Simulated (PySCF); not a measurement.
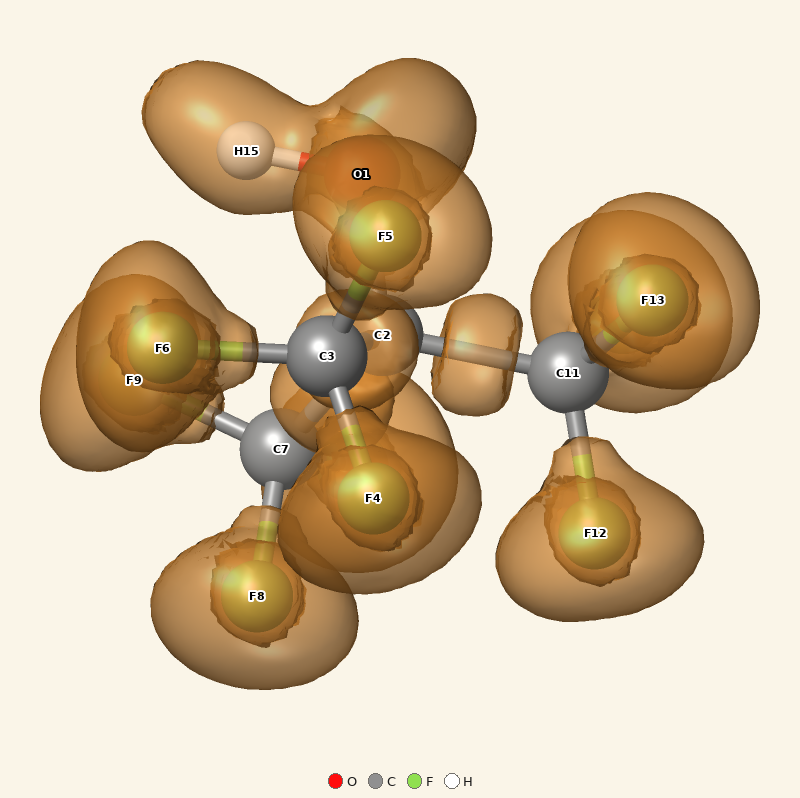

The picture shows: C₄HF₉O (SMILES OC(C(F)(F)F)(C(F)(F)F)C(F)(F)F). Isosurface of the ELF at 0.75 (orange), seen from one side. Only the valence region is drawn (cores and ρ < 0.01 e/Å³ removed).

Geometry: PBE0-D3(BJ)/def2-SVP.

Computed with PySCF, PBE0/pcSseg-1, SCF density, gas phase, non-relativistic.

Input

```
{"job": {"kind": "nmr", "xc": "PBE0", "basis": "pcSseg-1"}, "charge": 0, "multiplicity": 1}
O     -0.238331    -0.224818    -1.619180
C     -0.003836    -0.016438    -0.275554
C     -1.018789     1.023863     0.278638
F     -0.679707     1.466793     1.479291
F     -1.117952     2.051875    -0.545817
F     -2.225713     0.455248     0.361294
C     -0.137674    -1.362866     0.493217
F     -0.300126    -1.186612     1.794433
F     -1.204519    -2.014940     0.019516
F      0.921213    -2.132574     0.298847
C      1.445074     0.524993    -0.167527
F      1.862351     0.480372     1.093638
F      1.505006     1.782605    -0.583441
F      2.261744    -0.196796    -0.912290
H     -1.084338    -0.680654    -1.718673
```

Command:

```sh
OMP_NUM_THREADS=2 python probes_run.py task.json out
```

**What do the ELF domains correspond to?**

The surface consists of three regions between bonded C–C atoms (shared pairs), nine regions on F in which the atom's valence shell and bonds are merged and one joined region spread over several atoms (H, O), in which their bonds and any lone pairs are merged. Along the contacts the grid gives the following. C–F (1.32 Å): the ELF peaks at about 0.85 between the atoms; a polar covalent bond. C–O (1.38 Å): the ELF peaks at about 0.90 between the atoms, as expected for a shared but strongly polarised pair.

Cost: the PBE0/pcSseg-1 NMR shielding run behind this (15 atoms in its input) needed 28 s of wall time on 2 threads of Intel Xeon 6975P-C, with a peak memory of 1.9 GiB. The host was shared with other jobs, which can slow a run.
